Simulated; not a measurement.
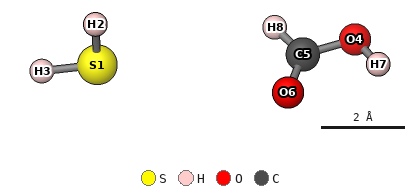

Figure 1. The structure as given in the input (ball-and-stick view, seen at a tilt; atoms are numbered from 1 in the order of the input). Bond lengths as drawn: C–H 1.11 Å, C–O 1.20 to 1.33 Å, H–O 0.97 Å and H–S 1.35 to 1.36 Å.

# What a change does: single-point calculation on CH4O2S

System: CH4O2S.
Method of run 1: RKS PBE0-D4/def2-SVPD.

Text and figures count atoms from 1; the logs count them from 0 in places.

The input, run 1:
```yaml
crystal:
  periodic: [false, false, false]
  atoms:
    - { symbol: S, position_ang: [0.971811, 0.620148, -3.843846] }
    - { symbol: H, position_ang: [0.035848, 1.591551, -3.808067] }
    - { symbol: H, position_ang: [1.114164, 0.713281, -5.189679] }
    - { symbol: O, position_ang: [0.148519, 0.093897, 2.360998] }
    - { symbol: C, position_ang: [0.10737, -0.035734, 1.040204] }
    - { symbol: O, position_ang: [-0.519322, -0.878201, 0.45559] }
    - { symbol: H, position_ang: [-0.405188, -0.599426, 2.752184] }
    - { symbol: H, position_ang: [0.727445, 0.73616, 0.547018] }
basis:
  gaussian: { orbitals: def2-SVPD }
hamiltonian:
  xc: pbe0
  dispersion: d4
output:
  forces: true
```

Launched with:
```bash
dft run input.yaml --threads 1 --pin off --max-ram 2560MiB --backend cpu --events-out ev --progress --plain --runs-dir out
```

Hardware: 1 thread of Arm Neoverse V1, 24 GiB of memory available, shared host.

Output (run 1):
```
Engine: dft, aarch64-unknown-linux-gnu
Functional definition: PBE0
  parameter a = 0.25
  parameter kappa = 0.804
  parameter beta = 0.06672455060314922
  exchange = (1 - a)*pbe_x(kappa = kappa, mu = beta*pi^2/3) + a*exact_x
  correlation = pbe_c(beta = beta)
1070 factors; their error is unknown
mean field evaluation 1: about -16010.6824 eV, gradient 5.2e1 eV
mean field evaluation 2: about -16003.4630 eV, gradient 8.2e1 eV
mean field evaluation 4: about -16015.4685 eV, gradient 4.3e0 eV
mean field evaluation 8: about -16015.5002 eV, gradient 3.9e-2 eV
mean field evaluation 16: about -16015.5832 eV, gradient 1.5e-5 eV
mean field -16015.58323549 eV, -588.5618281520 hartree, gradient 1.5e-5 eV, S^2 0.000000; 0 other end points of the search recorded, 0 dependent functions left out
the calculation of the forces begins
reference -16015.58328735 eV, -588.5618300577 hartree; 21, 21 occupied and 104, 104 virtual orbitals, 1070 factors
Total energy: -16015.64117631 eV, -588.5639574381 hartree
Atom 0 at     0.971811     0.620148    -3.843846 Å, force     0.033653    -0.029618    -0.128010 eV/Å
Atom 1 at     0.035848     1.591551    -3.808067 Å, force    -0.013898     0.005693    -0.031062 eV/Å
Atom 2 at     1.114164     0.713281    -5.189679 Å, force    -0.025487     0.019407     0.173911 eV/Å
Atom 3 at     0.148519     0.093897     2.360998 Å, force     0.062778     0.091911     0.195198 eV/Å
Atom 4 at     0.107370    -0.035734     1.040204 Å, force    -0.244577    -0.339869    -0.340213 eV/Å
Atom 5 at    -0.519322    -0.878201     0.455590 Å, force     0.154323     0.219142     0.117959 eV/Å
Atom 6 at    -0.405188    -0.599426     2.752184 Å, force     0.006672     0.004796    -0.039281 eV/Å
Atom 7 at     0.727445     0.736160     0.547018 Å, force     0.026536     0.028539     0.051496 eV/Å
Dipole moment:     0.009395     0.273120     0.124390 e Å
```

The input of run 2 differs as follows (lines with − go, lines with + come):
```diff
-    - { symbol: H, position_ang: [0.035848, 1.591551, -3.808067] }
-    - { symbol: H, position_ang: [1.114164, 0.713281, -5.189679] }
+    - { symbol: H, position_ang: [0.059197, 1.610472, -3.929435] }
+    - { symbol: H, position_ang: [0.592999, 0.076934, -5.027748] }
```

Predict how the results change.

With the same method and basis, run 2 lies 0.15 kcal/mol higher. The largest force goes from 0.540 to 0.575 eV/Å.

Output (run 2):
```
Engine: dft, aarch64-unknown-linux-gnu
Functional definition: PBE0
  parameter a = 0.25
  parameter kappa = 0.804
  parameter beta = 0.06672455060314922
  exchange = (1 - a)*pbe_x(kappa = kappa, mu = beta*pi^2/3) + a*exact_x
  correlation = pbe_c(beta = beta)
1070 factors; their error is unknown
mean field evaluation 1: about -16010.6756 eV, gradient 5.2e1 eV
mean field evaluation 2: about -16003.4486 eV, gradient 8.2e1 eV
mean field evaluation 4: about -16015.4623 eV, gradient 4.3e0 eV
mean field evaluation 8: about -16015.4937 eV, gradient 3.9e-2 eV
mean field evaluation 16: about -16015.5768 eV, gradient 1.5e-5 eV
mean field -16015.57676563 eV, -588.5615903890 hartree, gradient 1.5e-5 eV, S^2 0.000000; 0 other end points of the search recorded, 0 dependent functions left out
the calculation of the forces begins
reference -16015.57681800 eV, -588.5615923135 hartree; 21, 21 occupied and 104, 104 virtual orbitals, 1070 factors
Total energy: -16015.63464073 eV, -588.5637172599 hartree
Atom 0 at     0.971811     0.620148    -3.843846 Å, force    -0.013222    -0.077863    -0.123228 eV/Å
Atom 1 at     0.059197     1.610472    -3.929435 Å, force    -0.018588    -0.003872    -0.026378 eV/Å
Atom 2 at     0.592999     0.076934    -5.027748 Å, force     0.033858     0.087107     0.160294 eV/Å
Atom 3 at     0.148519     0.093897     2.360998 Å, force     0.063924     0.094327     0.215559 eV/Å
Atom 4 at     0.107370    -0.035734     1.040204 Å, force    -0.256456    -0.354989    -0.372886 eV/Å
Atom 5 at    -0.519322    -0.878201     0.455590 Å, force     0.160376     0.224055     0.141914 eV/Å
Atom 6 at    -0.405188    -0.599426     2.752184 Å, force     0.007111     0.005787    -0.041988 eV/Å
Atom 7 at     0.727445     0.736160     0.547018 Å, force     0.022998     0.025447     0.046713 eV/Å
Dipole moment:    -0.051472     0.198761     0.125220 e Å
```

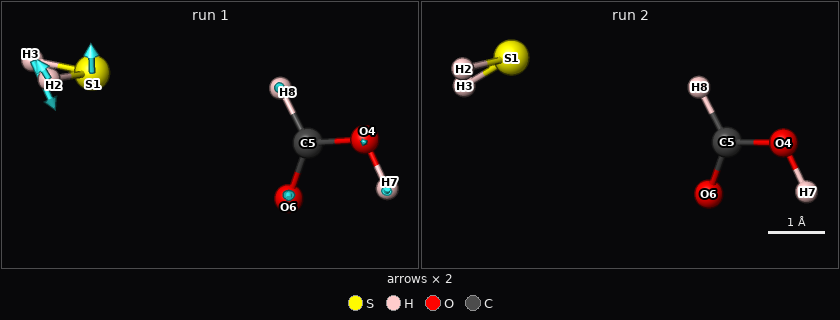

Figure 2. The two input geometries at one scale (ball-and-stick view, seen at a tilt). The teal arrows on the first give the shifts of the atoms after the best rigid fit, magnified 2 times. The atom that moves furthest after the best rigid fit is H3 (0.50 Å). By element the largest moves are H 0.50 Å, S 0.29 Å, O 0.14 Å, C 0.03 Å.

The two runs side by side:

| quantity | run 1 | run 2 |
| --- | --- | --- |
| outcome | converged | converged |
| total energy (hartree) | −588.563957 | −588.563717 |
| largest force (eV/Å) | 0.540 | 0.575 |
| basis functions | 125 | 125 |
| wall time (shared host) | 4.5 s | 4.5 s |
